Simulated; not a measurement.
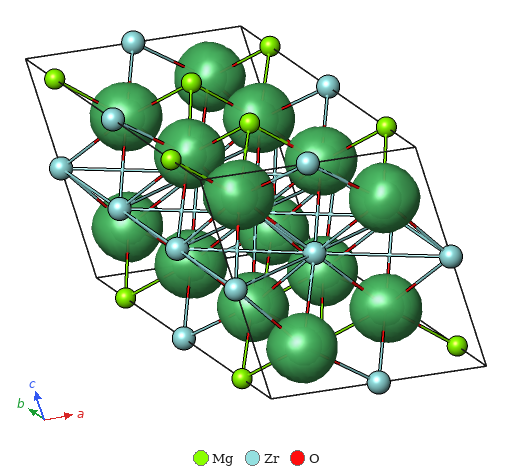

Figure. MgZr2O3. Isosurface of the ELF at 0.75 (green), seen at an oblique angle. Core shells and regions of very low density are left out. Sticks mark near contacts.

Space group C2/m; a generated structure, not necessarily the stable one.

Theory: DFT PBE, scalar-relativistic, plane waves, PAW.

Core electrons are frozen (PAW), and the valence fields are smoothed inside the atomic spheres.

What do the ELF domains correspond to?

Answer. The surface consists of twelve regions wrapped around O (the valence shell of each), counted in one cell of 24 atoms. Regions shared between cells count once.

Values along some short contacts:
Mg–O (2.08 Å): the ELF peaks at about 0.85 in the valence shell of O, 0.6 Å from its nucleus, and is about 0.30 at the midpoint. Zr–O (2.20 Å): the ELF peaks at about 0.80 in the valence shell of O, 0.6 Å from its nucleus, and drops to about 0.15 between the two atoms (no shared electron pair shows on this line).

Run time: the PBE cell relaxation behind this (12 atoms in its input) took 7.2 min of wall time on one thread of Intel Xeon at 2.7 GHz, with a peak memory of 0.93 GiB. The host was shared, and the program was a development build.
